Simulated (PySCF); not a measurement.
**CCSD(T)/STO-3G run of BPH4 (SMILES BP)**

What is the vertical singlet–triplet gap of BPH4 at CCSD(T)/STO-3G? The job is set up through a Python script.

Program for the calculation: PySCF 2.14.0.

### 1 Starting point

The species is BPH4 (6 atoms), meant as a singlet with charge 0. As SMILES, `BP`. The shape is that of a GFN2-xTB optimisation. This is one conformer, not always the lowest.

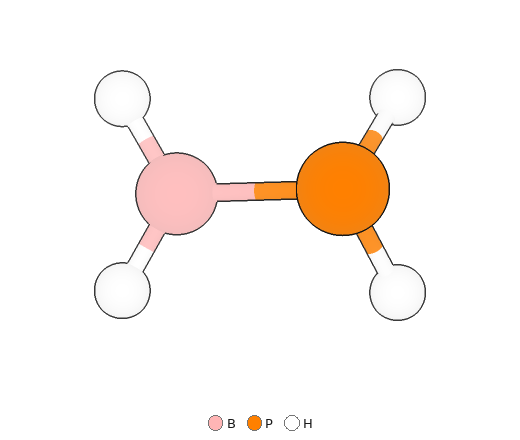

The structure, seen from a chosen angle (boron pink, phosphorus orange, hydrogen white).

### 2 The energy at CCSD(T)/STO-3G

mol.xyz

```xyz
6

B      0.002660    -0.867960     0.118880
P      0.378740     0.928770     0.259630
H     -0.777460    -1.351190     0.842930
H      0.659230    -1.540870    -0.575930
H      0.599110     1.319050    -1.043720
H     -0.862270     1.512200     0.398210
```

job.py

```python
from pyscf import gto, scf, cc

system = gto.Mole()
system.atom = 'mol.xyz'
system.max_memory = 1860
system.basis = 'sto-3g'
system.spin = 0
system.verbose = 3
system.charge = 0
system.build()

mf = scf.RHF(system)
mf.conv_tol = 1e-10
mf.kernel()
if not mf.converged:
    mf = mf.newton().run(mf.mo_coeff, mf.mo_occ)

mycc = cc.CCSD(mf, frozen=6)
mycc.kernel()
e_t = mycc.ccsd_t()
e_tot = mycc.e_tot + e_t
print('Final energy', e_tot)
```

Started as:

```sh
OMP_NUM_THREADS=1 python job.py
```

Standard output:

```text
converged SCF energy = -363.587313889388
E(CCSD) = -363.6880999804283  E_corr = -0.1007860910398814
CCSD(T) correction = -0.0014237602047784
Final energy -363.68952374063304
```

Run time: 1.1 s. Hardware: 1 thread of Arm Neoverse N1, shared host; peak memory 0.1 GiB.

### 3 The triplet at the same level

job.py

```python
from pyscf import gto, cc

mol = gto.Mole()
mol.atom = [
    ('B', (0.002660, -0.867960, 0.118880)),
    ('P', (0.378740, 0.928770, 0.259630)),
    ('H', (-0.777460, -1.351190, 0.842930)),
    ('H', (0.659230, -1.540870, -0.575930)),
    ('H', (0.599110, 1.319050, -1.043720)),
    ('H', (-0.862270, 1.512200, 0.398210)),
]
mol.max_memory = 1860
mol.basis = 'sto-3g'
mol.spin = 2
mol.verbose = 4
mol.build()

mf = mol.UHF()
mf.conv_tol = 1e-10
mf.kernel()
if not mf.converged:
    mf = mf.newton().run(mf.mo_coeff, mf.mo_occ)

mycc = cc.CCSD(mf, frozen=6)
mycc.kernel()
e_t = mycc.ccsd_t()
etot = mycc.e_tot + e_t
print('Final energy', etot)
```

Started as:

```sh
OMP_NUM_THREADS=1 python job.py
```

Standard output:

```text
PySCF version 2.14.0

[... 41 lines left out ...]
WARN: HOMO 0.115340137641072 >= LUMO -0.211465542011155
[... 46 lines left out ...]
converged SCF energy = -363.429443744635  <S^2> = 2.013668  2S+1 = 3.0090982
[... 12 lines left out ...]
Init t2, MP2 energy = -0.0588353177548473
[... 15 lines left out ...]
UCCSD converged
[... 2 lines left out ...]
Final energy -363.51854060862576
```

Run time: 1.3 s. Hardware: 1 thread of Arm Neoverse N1, shared host; peak memory 0.12 GiB.

### 4 What came out

At CCSD(T)/STO-3G, 6 core orbitals frozen:

```
                                                           quantity          value
                                              singlet: total energy  -363.68952 Eh
                      singlet: dipole moment (Hartree–Fock density)         0.71 D
                       singlet: HOMO energy (Hartree–Fock orbitals)       -7.50 eV
                       singlet: LUMO energy (Hartree–Fock orbitals)        6.63 eV
                     singlet: HOMO–LUMO gap (Hartree–Fock orbitals)       14.13 eV
               singlet: correlation energy (6 core orbitals frozen)     -102.2 mEh
                                            singlet: (T) correction      -1.42 mEh
                                             singlet: T1 diagnostic          0.020
                                              triplet: total energy  -363.51854 Eh
                      triplet: dipole moment (Hartree–Fock density)         5.59 D
triplet: HOMO energy (Hartree–Fock orbitals) (highest over α and β)       -3.69 eV
 triplet: LUMO energy (Hartree–Fock orbitals) (lowest over α and β)        1.82 eV
               triplet: correlation energy (6 core orbitals frozen)      -89.1 mEh
                                            triplet: (T) correction      -0.63 mEh
                         triplet: ⟨S²⟩ of the reference determinant          2.014
                                             triplet: T1 diagnostic          0.009
                   vertical energy of the triplet above the singlet       4.653 eV
```

At this shape the triplet lies 4.65 eV (107 kcal/mol) above the singlet. In a minimal basis such a difference can be off by several eV, whatever the method. The T1 diagnostic (singlet) of 0.020 is above the customary mark for such species, so a single reference may not serve. The triples (singlet) make up 1.4 % of the correlation energy. The triples (triplet) make up 0.7 % of the correlation energy.
